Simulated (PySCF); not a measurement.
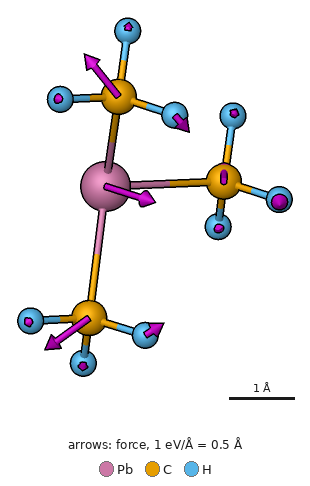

Starting geometry of C$_{3}$H$_{9}$Pb (charge +1) with the computed forces as purple arrows. Style: ball-and-stick. Shown from a free direction.

Theory: RKS B3LYP, Pb def2-SVP with ECP60, C def2-SVP, H def2-SVP; non-relativistic Hamiltonian with scalar-relativistic core potentials; density fitting (PySCF).

Input file:
```
mol = gto.M(atom='''
Pb     0.00000    -0.00000     0.13761
C      2.05315    -0.00002    -0.60999
H      2.04288    -0.00002    -1.69989
H      2.57028     0.88997    -0.25149
H      2.57027    -0.89001    -0.25149
C     -1.02656     1.77809    -0.60999
H     -1.02143     1.76920    -1.69989
H     -2.05588     1.78094    -0.25148
H     -0.51436     2.67092    -0.25149
C     -1.02659    -1.77807    -0.60999
H     -1.02146    -1.76918    -1.69989
H     -0.51440    -2.67091    -0.25149
H     -2.05591    -1.78091    -0.25148''',
    basis={'Pb': 'def2-SVP', 'C': 'def2-SVP', 'H': 'def2-SVP'},
    ecp={'Pb': 'def2-SVP'},
    charge=1, spin=0)
mf = dft.RKS(mol, xc='B3LYP')
mf.grids.atom_grid = (50, 194)  # f atoms: at least (60, 302), unpruned
mf = mf.density_fit()  # Pb def2-universal-JKFIT, C def2-universal-JKFIT, H def2-universal-JKFIT
mf.conv_tol = 1e-08; mf.max_cycle = 55
mf.kernel(dm0)
# quasi-Newton relaxation in Cartesian coordinates to a largest gradient under 0.00045 Eh/bohr, steps kept in the point group
```

Run as
```bash
OMP_NUM_THREADS=2 python run.py
```

> What follows when this structure is relaxed?

It isn't relaxed: the largest force vector, on Pb1, is 1.99 eV/Å. The final displacements have little in common with the starting forces (cosine between the two patterns 0.30). The largest move after the best rigid fit is that of Pb1, 0.75 Å. By element the largest moves are Pb 0.75 Å, H 0.51 Å, C 0.20 Å. Some distances before and after: Pb1–C10 2.185 → 2.252 Å, C10–H11 1.090 → 1.101 Å. Bond angles that change, for instance: C2–Pb1–C6 108.9° → 120.0°, Pb1–C10–H11 109.5° → 106.4°, H12–C10–H13 109.5° → 112.3°. Over 10 geometry steps the energy falls by 0.915 eV. The largest force component goes from 2 to 0.015 eV/Å. Cost: 45 s on 2 threads of Intel(R) Xeon(R) 6975P-C (Granite Rapids), on a shared host, peak memory 1.5 GiB.
